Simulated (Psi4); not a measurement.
## C2F3N: frequency calculation

The run: frequency calculation of C2F3N, SMILES [C-]#[N+]C(F)(F)F. Method and program: M06-2X/6-31G**, RKS (Psi4 1.11).

The geometry was optimised with M06-2X/6-31G**.

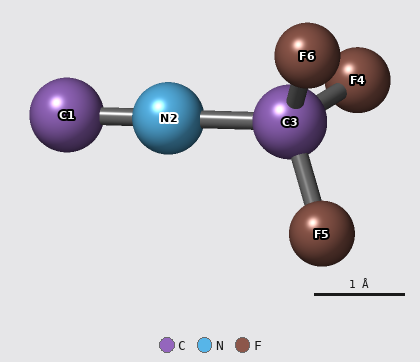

The structure as given in the input (ball-and-stick view, seen at a tilt; atoms are numbered from 1 in the order of the input). Bond lengths as drawn: C–F 1.32 Å and C–N 1.18 to 1.41 Å.

**Summary**

```csv
quantity,value
outcome,converged
total energy,−430.285917 hartree
basis functions,90
HOMO,−11.12 eV
LUMO,0.78 eV
dipole moment,0.95 D
hardware,"1 thread of Intel Xeon (Granite Rapids), 12 GiB of memory available, shared host"
wall time,3.8 min
peak memory,1.7 GiB
```

**Input (run_ase.py)**
```python
import numpy as np
from ase.calculators.psi4 import Psi4
from ase import Atoms
from ase.vibrations import Vibrations

atoms = Atoms(['C', 'N', 'C', 'F', 'F', 'F'], positions=[
    [0.884126, -1.742328, 0.888527],
    [0.391684, -0.791744, 0.400063],
    [-0.200492, 0.344976, -0.182497],
    [-1.312942, 0.005401, -0.816564],
    [0.636063, 0.895211, -1.049617],
    [-0.496493, 1.233925, 0.754157],
])
calc = Psi4(atoms=atoms, method='m06-2x', basis='6-31G**', memory='1600MB', num_threads=1, charge=0, multiplicity=1, label='psi4-calc', reference='rks')
atoms.calc = calc

vib = Vibrations(atoms, delta=0.005)
vib.run()
vib.summary()
```

Launched with:
```bash
python run_ase.py
```

**The program's output**
```
gradient() will perform analytic gradient computation.

   => Loading Basis Set <=

    Name: 6-31G**
    Role: ORBITAL
    Keyword: BASIS

         ---------------------------------------------------------
                                   SCF
                              RKS Reference
                        1 Threads,   1525 MiB Core
         ---------------------------------------------------------

  ==> Geometry <==

    Molecular point group: c1
    Full point group: C1

    Geometry (in Angstrom), charge = 0, multiplicity = 1:

       Center              X                  Y                   Z               Mass
    ------------   -----------------  -----------------  -----------------  -----------------
         C            0.974694018297    -1.875990632633     0.961762180801    12.000000000000
         N            0.482252018297    -0.925406632633     0.473298180801    14.003074004430
         C           -0.109923981703     0.211313367367    -0.109261819199    12.000000000000
         F           -1.222373981703    -0.128261632633    -0.743328819199    18.998403162730
         F            0.726631018297     0.761548367367    -0.976381819199    18.998403162730
         F           -0.405924981703     1.100262367367     0.832392180801    18.998403162730

  Running in c1 symmetry.

  Rotational constants: A =      0.19051  B =      0.10723  C =      0.10704 [cm^-1]
  Rotational constants: A =   5711.45988  B =   3214.55085  C =   3209.06707 [MHz]
  Nuclear repulsion =  237.046981919412389

  Charge       = 0
  Multiplicity = 1
  Electrons    = 46
  Nalpha       = 23
  Nbeta        = 23

  ==> Algorithm <==

  SCF Algorithm Type is DF.
  DIIS enabled.
  MOM disabled.
  Fractional occupation disabled.
  Guess Type is SAD.
  Energy threshold   = 1.00e-08
  Density threshold  = 1.00e-08
  Integral threshold = 1.00e-12

  ==> Primary Basis <==

  Basis Set: 6-31G**
    Blend: 6-31G**
    Number of shells: 36
    Number of basis functions: 90
    Number of Cartesian functions: 90
    Spherical Harmonics?: false
    Max angular momentum: 2

  ==> DFT Potential <==

   => LibXC <=

    Version 7.1.2

   => Composite Functional: M06-2X <=

    Deriv               =              1
    GGA                 =           TRUE
    Meta                =           TRUE

    Exchange Hybrid     =           TRUE
    MP2 Hybrid          =          FALSE

   => Exchange Functionals <=

    1.0000   XC_HYB_MGGA_X_M06_2X

   => Exact (HF) Exchange <=

    0.5400               HF

   => Correlation Functionals <=

    1.0000   XC_MGGA_C_M06_2X

   => LibXC Density Thresholds  <==

    XC_MGGA_C_M06_2X:  1.00E-12
    XC_HYB_MGGA_X_M06_2X:  1.00E-15

   => Molecular Quadrature <=

    Radial Scheme          =       TREUTLER
    Pruning Scheme         =           NONE
    Nuclear Scheme         =       TREUTLER

    Blocking Scheme        =         OCTREE
    BS radius alpha        =              1
    Pruning alpha          =              1
    Radial Points          =             75
    Spherical Points       =            302
    Total Points           =         127750
    Total Blocks           =           1037
    Max Points             =            256
    Max Functions          =             88
    Weights Tolerance      =       1.00E-15

   => Loading Basis Set <=

    Name: (6-31G** AUX)
    Role: JKFIT
    Keyword: DF_BASIS_SCF

  ==> Integral Setup <==

  DFHelper Memory: AOs need 0.033 GiB; user supplied 0.395 GiB.
  SCF_SUBTYPE=INCORE selected. In-core MEM_DF algorithm will be used.
  Using in-core AOs.

  ==> MemDFJK: Density-Fitted J/K Matrices <==

    J tasked:                   Yes
    K tasked:                   Yes
    wK tasked:                   No
    Memory [MiB]:               404
    Algorithm:                 Core
    Schwarz Cutoff:           1E-12
    Mask sparsity (%):       0.6173
    Fitting Condition:        1E-10

   => Auxiliary Basis Set <=

  Basis Set: (6-31G** AUX)
    Blend: CC-PVDZ-JKFIT
    Number of shells: 144
    Number of basis functions: 486
    Number of Cartesian functions: 486
    Spherical Harmonics?: false
    Max angular momentum: 3

  Cached 100.0% of DFT collocation blocks in 0.722 [GiB].

  Minimum eigenvalue in the overlap matrix is 1.4293886194E-03.
  Reciprocal condition number of the overlap matrix is 2.2152766786E-04.
    Using symmetric orthogonalization.

  ==> Pre-Iterations <==

  SCF Guess: Superposition of Atomic Densities via on-the-fly atomic UHF (no occupation information).

   -------------------------
    Irrep   Nso     Nmo
   -------------------------
     A         90      90
   -------------------------
    Total      90      90
   -------------------------

  ==> Iterations <==

                           Total Energy        Delta E     RMS |[F,P]|

   @DF-RKS iter SAD:  -429.75452710724909   -4.29755e+02   0.00000e+00
   @DF-RKS iter   1:  -430.16796959557053   -4.13442e-01   6.22111e-03 ADIIS/DIIS
   @DF-RKS iter   2:  -430.17531435547016   -7.34476e-03   6.42760e-03 ADIIS/DIIS
   @DF-RKS iter   3:  -430.28516309574678   -1.09849e-01   4.96787e-04 ADIIS/DIIS
   @DF-RKS iter   4:  -430.28567823432178   -5.15139e-04   2.83140e-04 ADIIS/DIIS
   @DF-RKS iter   5:  -430.28589445938422   -2.16225e-04   1.00592e-04 ADIIS/DIIS
   @DF-RKS iter   6:  -430.28593076750610   -3.63081e-05   1.57610e-05 DIIS
   @DF-RKS iter   7:  -430.28593179359586   -1.02609e-06   2.79586e-06 DIIS
   @DF-RKS iter   8:  -430.28593183165458   -3.80587e-08   5.66181e-07 DIIS
   @DF-RKS iter   9:  -430.28593183307277   -1.41819e-09   1.96659e-07 DIIS
   @DF-RKS iter  10:  -430.28593183316372   -9.09495e-11   6.73934e-08 DIIS
   @DF-RKS iter  11:  -430.28593183317679   -1.30740e-11   4.60657e-09 DIIS
  Energy and wave function converged.

  ==> Post-Iterations <==

   Electrons on quadrature grid:
      Ntotal   =   45.9999995422 ; deviation = -4.578e-07

    Orbital Energies [Eh]
    ---------------------

    Doubly Occupied:

       1A    -25.323600     2A    -25.323589     3A    -25.322696
       4A    -14.835428     5A    -10.886601     6A    -10.636160
       7A     -1.505428     8A     -1.407266     9A     -1.406095
      10A     -1.107006    11A     -0.892953    12A     -0.775757
      13A     -0.729556    14A     -0.729335    15A     -0.598159
      16A     -0.597847    17A     -0.570538    18A     -0.559918
      19A     -0.559546    20A     -0.534995    21A     -0.468645
      22A     -0.468520    23A     -0.408681

    Virtual:

      24A      0.028476    25A      0.028687    26A      0.236562
      27A      0.256051    28A      0.263481    29A      0.264140
      30A      0.359132    31A      0.484140    32A      0.499268
      33A      0.499724    34A      0.551365    35A      0.635588
      36A      0.635645    37A      0.655190    38A      0.867944
      39A      0.868086    40A      0.918108    41A      1.105663
      42A      1.106261    43A      1.166184    44A      1.199362
      45A      1.199851    46A      1.326851    47A      1.332583
      48A      1.368591    49A      1.368952    50A      1.382451
      51A      1.421047    52A      1.421686    53A      1.486777
      54A      1.487258    55A      1.508225    56A      1.675324
      57A      1.676958    58A      1.733124    59A      1.733645
      60A      1.858831    61A      1.885541    62A      1.885879
      63A      1.898876    64A      1.952745    65A      1.953254
      66A      2.017423    67A      2.018165    68A      2.052183
      69A      2.056299    70A      2.095290    71A      2.103989
      72A      2.297143    73A      2.298917    74A      2.352705
      75A      2.429930    76A      2.636453    77A      2.638500
      78A      2.667123    79A      2.946351    80A      2.947264
      81A      3.056410    82A      3.081983    83A      3.084075
      84A      3.269067    85A      3.888295    86A      4.112790
      87A      4.394160    88A      4.398952    89A      4.619439
      90A      5.640408

    Final Occupation by Irrep:
              A
    DOCC [    23 ]
    NA   [    23 ]
    NB   [    23 ]

  @DF-RKS Final Energy:  -430.28593183317679

   => Energetics <=

    Nuclear Repulsion Energy =            237.0469819194123886
    One-Electron Energy =               -1063.8714234048861726
    Two-Electron Energy =                 420.0460917383918513
    DFT Exchange-Correlation Energy =     -23.5075820860948035
    Empirical Dispersion Energy =           0.0000000000000000
    VV10 Nonlocal Energy =                  0.0000000000000000
    Total Energy =                       -430.2859318331767895

Computation Completed

Properties will be evaluated at   0.000000,   0.000000,   0.000000 [a0]

Properties computed using the SCF density matrix

 Multipole Moments:

 ------------------------------------------------------------------------------------
     Multipole            Electronic (a.u.)      Nuclear  (a.u.)        Total (a.u.)
 ------------------------------------------------------------------------------------

 L = 1.  Multiply by 2.5417464519 to convert [e a0] to [Debye]
 Dipole X            :         -1.0057923            0.8491916           -0.1566007
 Dipole Y            :          1.9324003           -1.6326631            0.2997372
 Dipole Z            :         -0.9957559            0.8356810           -0.1600750
 Magnitude           :                                                    0.3741526

 ------------------------------------------------------------------------------------

	total time  =          5 seconds =       0.08 minutes

         ------------------------------------------------------------
                                   SCF GRAD
         ------------------------------------------------------------

  ==> Geometry <==

    Molecular point group: c1
    Full point group: C1

    Geometry (in Angstrom), charge = 0, multiplicity = 1:

       Center              X                  Y                   Z               Mass
    ------------   -----------------  -----------------  -----------------  -----------------
         C            0.974694018297    -1.875990632633     0.961762180801    12.000000000000
         N            0.482252018297    -0.925406632633     0.473298180801    14.003074004430
         C           -0.109923981703     0.211313367367    -0.109261819199    12.000000000000
         F           -1.222373981703    -0.128261632633    -0.743328819199    18.998403162730
         F            0.726631018297     0.761548367367    -0.976381819199    18.998403162730
         F           -0.405924981703     1.100262367367     0.832392180801    18.998403162730

  Nuclear repulsion =  237.046981919412389

  ==> Basis Set <==

  Basis Set: 6-31G**
    Blend: 6-31G**
    Number of shells: 36
    Number of basis functions: 90
    Number of Cartesian functions: 90
    Spherical Harmonics?: false
    Max angular momentum: 2

  ==> DFJKGrad: Density-Fitted SCF Gradients <==

    Gradient:                    1
    J tasked:                  Yes
    K tasked:                  Yes
    wK tasked:                  No
    Integrals threads:           1
    Memory [MiB]:             1144
    Schwarz Cutoff:          1E-12
    Fitting Condition:       1E-10

   => Auxiliary Basis Set <=

  Basis Set: (6-31G** AUX)
    Blend: CC-PVDZ-JKFIT
    Number of shells: 144
    Number of basis functions: 486
    Number of Cartesian functions: 486
    Spherical Harmonics?: false
    Max angular momentum: 3

  ==> DFT Potential <==

   => LibXC <=

    Version 7.1.2

   => Composite Functional: M06-2X <=

    Deriv               =              1
    GGA                 =           TRUE
    Meta                =           TRUE

    Exchange Hybrid     =           TRUE
    MP2 Hybrid          =          FALSE

   => Exchange Functionals <=

    1.0000   XC_HYB_MGGA_X_M06_2X

   => Exact (HF) Exchange <=

    0.5400               HF

   => Correlation Functionals <=

    1.0000   XC_MGGA_C_M06_2X

   => LibXC Density Thresholds  <==

    XC_MGGA_C_M06_2X:  1.00E-12
    XC_HYB_MGGA_X_M06_2X:  1.00E-15

   => Molecular Quadrature <=

    Radial Scheme          =       TREUTLER
    Pruning Scheme         =           NONE
    Nuclear Scheme         =       TREUTLER

    Blocking Scheme        =         OCTREE
    BS radius alpha        =              1
    Pruning alpha          =              1
    Radial Points          =             75
    Spherical Points       =            302
    Total Points           =         127750
    Total Blocks           =           1037
    Max Points             =            256
    Max Functions          =             88
    Weights Tolerance      =       1.00E-15

  -Total Gradient:
     Atom            X                  Y                   Z
    ------   -----------------  -----------------  -----------------
       1       -0.000247849485     0.000400864770    -0.000194365424
       2        0.000584071481    -0.000219267206     0.000087439192
       3        0.000399874391    -0.001286847875    -0.001803904287
       4        0.000136186923     0.000323606042    -0.000233443586
       5       -0.000145642364    -0.000828274296    -0.000147404325
       6       -0.000950357463     0.001701057064     0.002195506472

	total time  =          1 seconds =       0.02 minutes
```

**Standard output**
```
---------------------
  #    meV     cm^-1
---------------------
  0   15.8i    127.7i
  1   10.7i     86.7i
  2    9.4i     76.1i
  3    4.0      32.5
  4    9.6      77.1
  5   15.4     123.9
  6   17.5     141.5
  7   21.3     171.5
  8   55.1     444.4
  9   57.1     460.7
 10   70.5     568.3
 11   77.2     622.4
 12   78.2     630.8
 13  108.3     873.4
 14  156.8    1264.5
 15  166.0    1338.9
 16  166.4    1341.9
 17  281.8    2272.9
---------------------
Zero-point energy: 0.643 eV
```

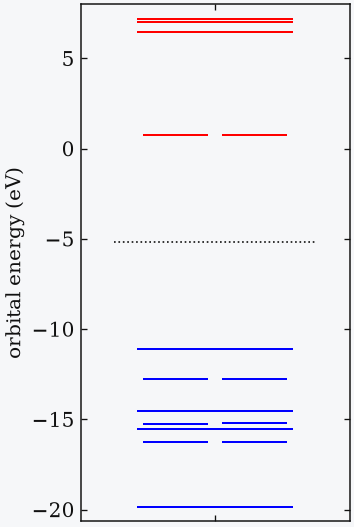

Orbital energies near the frontier; the dotted line parts filled from empty levels, and levels within 0.02 eV of each other stand side by side. Highest filled −11.12 eV, lowest empty 0.78 eV, 11.90 eV apart.
